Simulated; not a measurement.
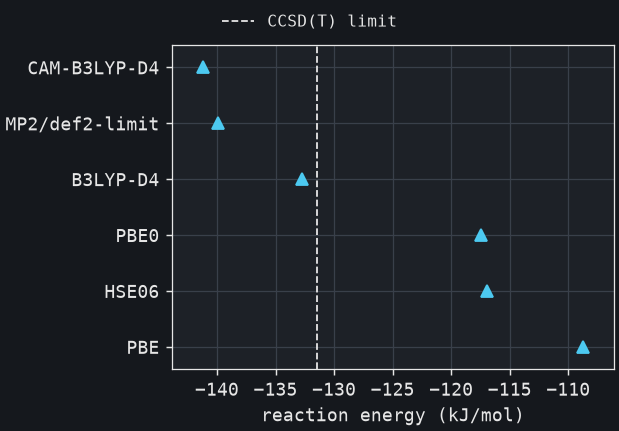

Electronic reaction energy of CH₈AlNSSi (CS[SiH2][AlH][NH2]) + BH₃O (BO) → AlBNH₅O (B[O][AlH][NH2]) + CH₆SSi (CS[SiH3]) (SMILES in brackets) at several levels (functionals in def2-TZVPP unless a basis is named), isolated molecules at PBE0-D4 triple-zeta geometries, minima by their frequencies, no zero-point or thermal terms. The line is frozen-core CCSD(T) at the basis limit (MP2 extrapolated from triple and quadruple zeta, plus CCSD(T) less MP2 in a smaller set). No dispersion term is added to PBE0, HSE06 and PBE.

### What do zero-point energy and temperature add?

Zero-point change −8.2 kJ/mol; at 298.15 K and 1 bar the CCSD(T) limit plus thermal terms gives an enthalpy of reaction of −139.9 and a free energy of −143.4 kJ/mol (harmonic PBE0-D4 modes, ideal gas).

### Give the values.

```csv
level,kJ/mol,less CCSD(T) limit
CAM-B3LYP-D4,−141.2,−9.8
MP2/def2-limit,−139.9,−8.4
B3LYP-D4,−132.7,−1.3
PBE0,−117.5,14.0
HSE06,−116.9,14.5
PBE,−108.7,22.7
CCSD(T) limit,−131.5,0.0
```

Caveats: one conformer of each flexible molecule.
